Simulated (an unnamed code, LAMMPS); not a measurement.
# Amorphous Hg32S32 (64 atoms): atom by atom

Calculated values (unnamed code, Kohn-Sham DFT, PBE, PAW (set soft_2, large core), plane waves; cutoff 420 eV, Γ point, gaussian smearing of 0.025 eV; density 7.50 g/cm³) for the frame at 188 fs of a trajectory (instantaneous temperature 947 K).

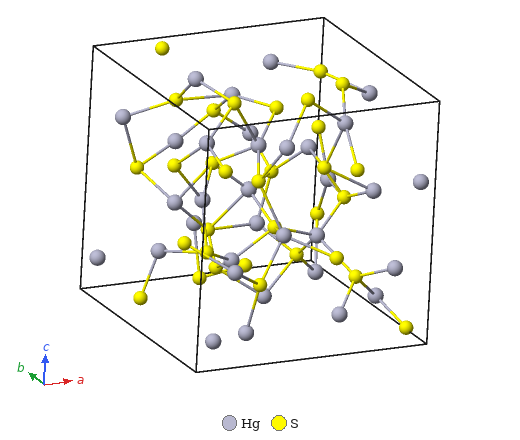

The structure (mercury light grey, sulfur yellow). Bonds to atoms that aren't drawn are left out. Some periodic images of atoms are drawn too.

Cell vectors (Å):

```
11.813 0.000 0.000
0.000 11.813 0.000
0.000 0.000 11.813
```

Positions (Å):

```
1 Hg 10.366 0.756 3.600
2 Hg 11.492 0.809 7.646
3 Hg 4.769 1.319 9.916
4 Hg 8.597 5.231 3.860
5 Hg 10.852 4.199 6.123
6 Hg 0.697 9.847 8.954
7 Hg 11.349 4.388 0.897
8 Hg 6.745 6.613 0.649
9 Hg 5.644 8.663 9.860
10 Hg 2.680 6.672 11.661
11 Hg 1.163 6.520 3.530
12 Hg 5.086 4.748 8.822
13 Hg 11.015 9.032 5.015
14 Hg 1.871 0.245 4.539
15 Hg 7.361 8.843 3.350
16 Hg 10.232 8.303 0.836
17 Hg 0.793 11.799 1.421
18 Hg 8.681 3.190 10.003
19 Hg 1.415 2.839 10.001
20 Hg 2.563 5.162 6.313
21 Hg 11.572 6.474 9.999
22 Hg 2.666 8.059 5.173
23 Hg 5.921 7.077 5.776
24 Hg 3.954 10.778 7.076
25 Hg 8.799 6.901 7.556
26 Hg 3.553 2.062 0.795
27 Hg 4.232 5.182 3.171
28 Hg 5.306 2.217 5.273
29 Hg 8.697 10.859 10.352
30 Hg 7.991 1.437 1.393
31 Hg 5.520 11.506 2.660
32 Hg 7.904 10.992 6.936
33 S 5.815 10.737 8.369
34 S 4.541 7.278 2.068
35 S 0.159 2.115 5.538
36 S 11.755 1.994 0.116
37 S 5.556 10.752 0.241
38 S 3.388 4.095 11.286
39 S 9.443 2.816 2.585
40 S 7.732 10.483 0.699
41 S 8.328 4.340 7.495
42 S 7.926 8.758 5.844
43 S 3.428 11.559 11.382
44 S 4.192 2.846 7.826
45 S 6.176 4.814 4.686
46 S 9.595 5.395 11.047
47 S 6.743 6.335 9.908
48 S 2.748 8.636 9.961
49 S 0.757 4.654 8.372
50 S 0.405 6.625 1.284
51 S 11.203 10.287 2.872
52 S 10.773 9.786 7.306
53 S 4.679 8.510 3.461
54 S 6.423 2.673 11.588
55 S 1.792 10.292 6.210
56 S 8.299 1.012 8.528
57 S 1.195 0.421 9.478
58 S 10.258 8.887 10.386
59 S 7.339 0.764 4.439
60 S 8.623 7.178 2.252
61 S 2.362 4.091 4.151
62 S 3.775 1.360 3.342
63 S 3.980 7.064 7.289
64 S 10.472 6.337 5.120
```

**Question.** What force acts on each atom?

Columns: atom, fx, fy, fz (forces in eV/Å).

```
1 -0.097 0.275 0.465
2 -0.375 0.362 -0.479
3 0.541 0.242 -0.540
4 -0.444 -1.058 0.326
5 -0.162 -0.472 0.971
6 1.022 -1.297 1.145
7 -0.309 -1.280 0.070
8 0.113 -0.269 -0.609
9 -0.592 -0.238 -0.174
10 -0.094 0.142 -0.681
11 0.139 0.199 0.979
12 0.902 0.842 0.632
13 -0.074 -0.256 -0.075
14 0.180 0.313 -0.411
15 -0.416 1.196 0.428
16 0.226 0.352 0.379
17 0.536 0.408 -0.577
18 -0.299 0.522 -0.211
19 0.099 0.733 -0.226
20 -0.040 -0.236 0.960
21 0.259 -0.204 -1.106
22 -0.754 -0.088 -0.037
23 0.186 0.112 0.316
24 -1.018 -0.383 -0.214
25 -0.045 -0.702 -0.136
26 0.012 -0.274 0.525
27 0.103 -0.641 -0.035
28 0.586 0.202 0.770
29 0.022 1.257 -1.403
30 -1.097 -0.648 -1.079
31 0.351 -0.205 0.290
32 0.503 0.221 -0.817
33 0.203 0.144 1.230
34 -0.496 -1.939 -4.366
35 -0.427 -0.899 -0.125
36 -0.318 0.587 0.446
37 -0.491 -0.169 -0.019
38 -0.218 1.208 -0.045
39 0.936 1.348 0.777
40 1.015 0.251 1.146
41 0.665 0.552 0.112
42 -0.051 -0.220 0.235
43 -0.699 0.243 0.609
44 -0.084 -1.179 -0.742
45 1.043 -0.386 -0.058
46 -0.352 -0.805 0.172
47 -0.704 0.548 0.213
48 0.059 -0.661 0.346
49 0.045 0.647 -0.243
50 0.223 0.152 -0.430
51 -0.178 -0.117 -0.126
52 -1.362 -0.004 -0.253
53 1.019 3.281 2.696
54 0.366 -0.345 -0.238
55 0.754 0.623 -0.089
56 0.947 -0.409 0.994
57 0.107 -0.394 -0.091
58 0.423 -0.125 -0.915
59 -0.636 -0.645 -0.046
60 -0.368 -0.642 -0.589
61 -0.966 -0.440 -0.056
62 -0.391 0.032 -0.082
63 -0.303 -0.062 0.271
64 0.273 0.698 -0.180
```

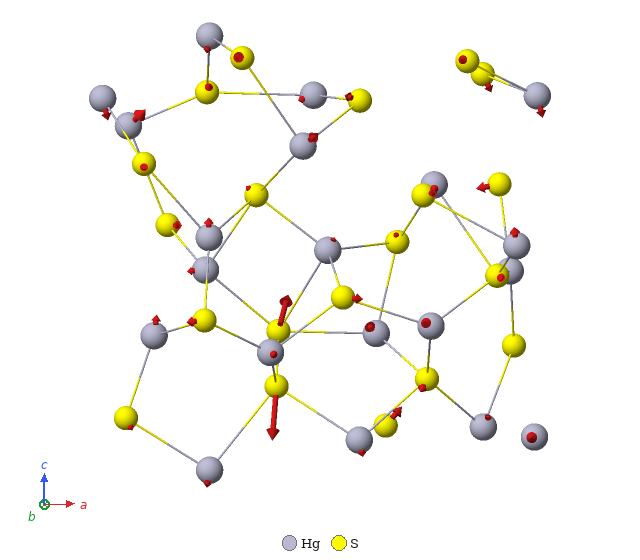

The forces as arrows, the longest 4.80 eV/Å. Drawn is a slice 7 Å thick, seen along the normal of the ac plane. Bonds to atoms that aren't drawn are left out.

The quench rate of 20 K/ps is many orders above laboratory rates, so the cell is likely richer in defects and strain than a real sample. The network of bonds at the start is that of the classical potential that made the cell. Only the Γ point is sampled, in a cell whose shortest periodic width is 12 Å.

The r.m.s. force component is 0.734 eV/Å; the longest force, 4.80 eV/Å, acts on S34. The energy lies 69.6 meV/atom below that of the first step of this run.

The run (unnamed code, dynamics of 126 steps, PBE, HgS, 64 atoms, k-mesh 1×1×1, cutoff 420 eV) took 18 min on 4 threads of Arm Neoverse V2, shared host.

[Logs are printed without paths, hosts, clocks, repeated set-up lines and the standing remarks that a program may print on its own settings, such as how far it seeks lower states.]

[Hosts, paths, dates, database ids (printed as entryN), source tags and the programs' standing remarks are cut or masked in the printed files.]
